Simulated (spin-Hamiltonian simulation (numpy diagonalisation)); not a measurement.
# O₂⁻: a simulated EPR spectrum

The curve is the simulated first-derivative EPR signal of the superoxide ion O₂⁻ in a powder at 9.8 GHz. The parameters are chosen ones, not those of a real sample.

```
                    parameter                   value
              electron spin S                     1/2
              g along x, y, z  2.0002, 1.9717, 2.1316
   A(¹⁷O) along x, y, z (MHz)        −210, 30.0, 30.0
                     isotopes    natural (0.04 % ¹⁷O)
    microwave frequency (GHz)                     9.8
line width, peak to peak (mT)                       3
```

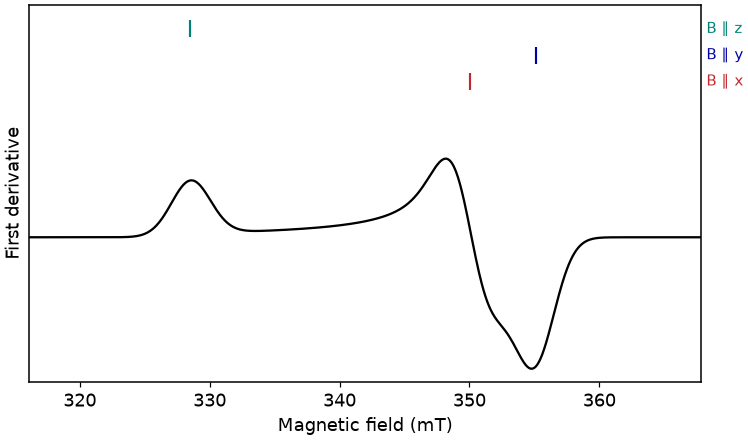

The marks above the curve show where single crystallites absorb with the field along the named axis, hyperfine splitting left out.

**Where does the main signal, that of atoms without a nuclear spin, begin and end, and which g values belong to these fields?** Apart from the line width, near 328.5 and 355.1 mT. With g = hν/(μ_B B) = 71.448 × ν (GHz) / B (mT) these are g = 2.132 and 1.972.
